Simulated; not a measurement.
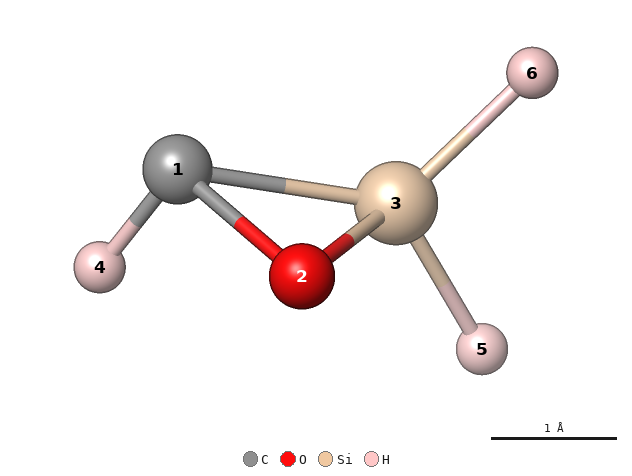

Orthographic view. Atoms fade into the background with distance from the viewer. State: charge −1, singlet. The computed structure is the end point of a PBE-D4/def2-SVPD optimisation. No frequency run is at hand to confirm it as a minimum.

Give the geometry as a Z-matrix, atoms in numerical order, with these reference atoms: 2 to 1; 3 to 2, 1; 4 to 1, 2, 3; 5 to 3, 2, 1; 6 to 3, 5, 2.

```
C  
O    1   1.594
Si   2   1.723   1    67.6
H    1   1.133   2   103.8   3   101.2
H    3   1.527   2   108.7   1  -129.2
H    3   1.522   5   105.2   2   124.5
```

Run time: the calculation behind this (6 atoms in its input) took 11 s (wall time) on 2 threads of Arm Neoverse V1. The host was shared with other jobs. The program was a development build.
